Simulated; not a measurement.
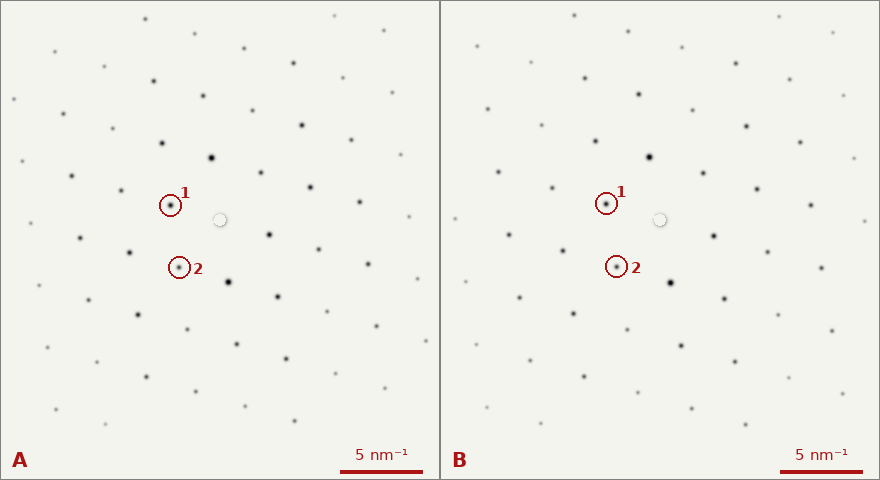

Kinematic electron diffraction patterns (200 kV, B = 0.5 Å², same scale) along [011] of the run's own cell, for the start and the end of one relaxation of YbF2 with the program, DFT PBEsol, scalar-relativistic, plane waves, PAW. k mesh 12×12×6. The start is a generated model structure, and the relaxation ends in the nearest stationary point of its symmetry, not necessarily the ground state. Spot 1 is -1 0 0 and spot 2 is 0 -1 1 in both.

Start structure:

```yaml
crystal:
  lattice:
    - [3.35001, 0.00000, 0.00000]
    - [-1.67501, 2.90120, 0.00000]
    - [0.00000, 0.00000, 5.40427]
  atoms:
    - { symbol: Yb, position: [0.00000, 0.00000, 0.00000] }
    - { symbol: F, position: [0.33333, 0.66667, 0.25200] }
    - { symbol: F, position: [0.66667, 0.33333, 0.74800] }
```

Q: Which pattern belongs to the start structure, and which to the relaxed one?

A: B is the start: its cell gives d(1) = 2.901 Å, d(2) = 2.556 Å and an angle of 63.9°. A is the relaxed structure, with d(1) = 3.162 Å (+9.0 %), d(2) = 2.601 Å (+1.8 %) and 65.7°.

Q: What did the relaxation do to the structure and the energy?

A: The volume changed by +0.6 % to 17.60 Å³ an atom; with the mean shift removed, the atoms moved by up to 0.20 Å relative to the cell; the space group stayed P-3m1 (No. 164); the free energy fell by 200 meV an atom. Relaxed cell: a = 3.651 Å, b = 3.651 Å, c = 4.574 Å, α = 90.00°, β = 90.00°, γ = 120.00°.

Time and hardware: a run of the PBEsol cell relaxation behind this (3 atoms in its input) took 18 s of wall time on 4 threads of AMD EPYC 9R45 (Zen 5), with a peak memory of 0.52 GiB. Command: `dft run input.yaml --threads 4 --pin off --max-ram 8192MiB --backend cpu --events-out ev --progress --plain --runs-dir out`. The host was shared with other jobs. The program was a development build.
